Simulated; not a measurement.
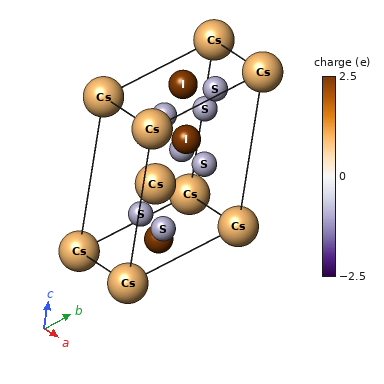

Shown here is a spheres-only view of the crystal, taken slightly off an axis. The outline marks the simulation cell. The atoms of this CsS₄I cell are coloured by their Bader charge.

The numbers come from an electronic-structure code, DFT, PAW plane waves, r2SCAN, using a basis cut at 500 eV, Brillouin-zone sampling on a 4×4×3 mesh, Fermi-Dirac smearing of 0.1 eV, no spin polarisation. The pressure of the cell is 39 GPa.

Q: Give the charges by element.

A: Most positive: I; most negative: S. Charges: about Cs +0.9 e; S -0.8 e; I +2.4 e.

Shown is a generated cell, made by putting these elements into a known structure type (the compound may or may not exist in this form), as it stood before any relaxation. It was the input of a calculation with the program.

At this level of theory the cell isn't at rest (compressed, at 39 GPa and force components up to 15.5 eV/Å), so its distances can differ from those at equilibrium, the more so the softer the solid.

Time and hardware: the run behind this (12 atoms in its input) took 5.8 min on one thread (processor not recorded). The program was a development build.
